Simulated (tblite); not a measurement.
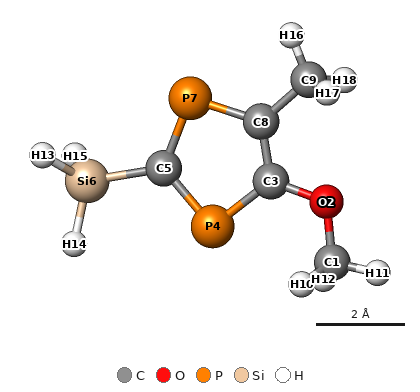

**Figure 1.** The input geometry (ball-and-stick view, seen at a tilt; atoms are numbered from 1 in the order of the input).

## Run report: C5H9OP2Si (charge −1), frequency calculation

The run: frequency calculation of C5H9OP2Si, charge −1, SMILES COc1pc([SiH3])[p-]c1C. Method and program: GFN2-xTB harmonic vibrations, gas phase (tblite 0.8.0).

**What the program printed**
```
mode    cm-1     km/mol
  1     -34.3      0.25
  2      75.1      3.33
  3      87.2      1.22
  4     104.0      0.12
  5     125.2      1.30
  6     143.0      1.17
  7     190.4      2.31
  8     201.3      0.60
  9     268.7      0.09
 10     280.9      0.34
 11     329.8      5.88
 12     332.9      3.52
 13     408.4      0.62
 14     474.0      6.86
 15     491.7      6.92
 16     527.9     37.84
 17     539.5      5.64
 18     542.9     75.13
 19     600.4     23.71
 20     798.0    277.45
 21     804.6    376.48
 22     826.8    314.63
 23     835.0      3.36
 24     986.4      1.53
 25    1022.7     46.64
 26    1025.5      1.82
 27    1032.5      7.79
 28    1059.8     69.50
 29    1136.3    170.13
 30    1136.9     40.95
 31    1177.8     35.16
 32    1230.8     60.00
 33    1384.7      2.50
 34    1401.8      2.17
 35    1443.4     61.07
 36    1458.7      0.66
 37    1483.4      0.27
 38    1493.3     12.34
 39    1498.9      0.58
 40    2101.5    502.39
 41    2123.4    365.69
 42    2172.1    280.87
 43    2861.3     51.05
 44    2894.5     29.48
 45    2946.9     61.69
 46    2964.6     93.08
 47    2969.5     85.75
 48    3001.3     30.14
```

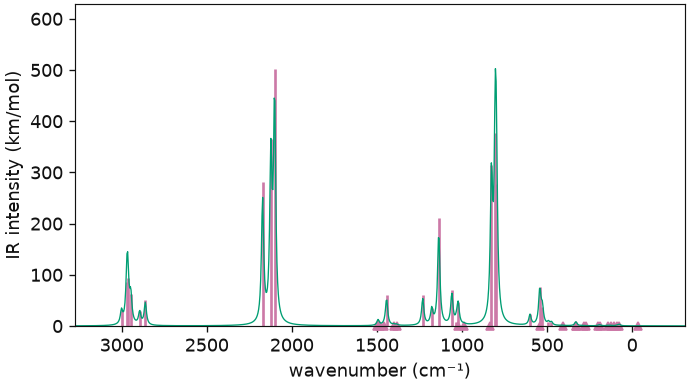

**Figure 2.** Harmonic infrared spectrum, unscaled: sticks (degenerate modes added up, dark ones marked on the axis) with a Lorentzian envelope of 16 cm⁻¹ full width, scaled to the tallest stick; imaginary modes are drawn at negative wavenumbers. 48 modes from 34i to 3001 cm⁻¹, 1 imaginary beyond 8i (34i cm⁻¹): not a clean minimum; so soft a mode can be a shallow saddle, an incomplete relaxation or noise of the force constants. The strongest line is at 2102 cm⁻¹ (502 km/mol).

This output came from the following input.

**The input**
```
{"job": {"kind": "ir", "xc": "GFN2-xTB", "basis": "xTB"}, "charge": -1, "multiplicity": 1}
C     -2.201995    -1.995101     0.045857
O     -2.066097    -0.610304     0.060647
C     -0.749505    -0.165620     0.020461
P      0.646934    -1.228954    -0.013834
C      1.799938     0.079987    -0.055484
Si     3.631712    -0.246193    -0.078417
P      1.151557     1.694523    -0.047417
C     -0.525903     1.195237     0.004869
C     -1.664894     2.174282     0.037713
H     -1.761757    -2.428710    -0.862976
H     -3.272228    -2.213552     0.079762
H     -1.700016    -2.453341     0.909319
H      4.328013     0.421017    -1.195982
H      3.915854    -1.684072    -0.199748
H      4.329495     0.213685     1.139991
H     -1.289603     3.191227    -0.071381
H     -2.372003     1.964528    -0.767468
H     -2.208261     2.097676     0.982430
```

The first line tells a small driver script what to run in tblite; the rest is the geometry in Å.

Run as:
```bash
OMP_NUM_THREADS=1 python <driver script> task.json out
```

**Results in brief**

```json
{"quantity": "outcome", "value": "converged"}
{"quantity": "total energy", "value": "−716.1111 eV"}
{"quantity": "zero-point energy", "value": "75.7610 kcal/mol"}
{"quantity": "hardware", "value": "1 CPU thread, shared host"}
{"quantity": "peak memory", "value": "0.18 GiB"}
```
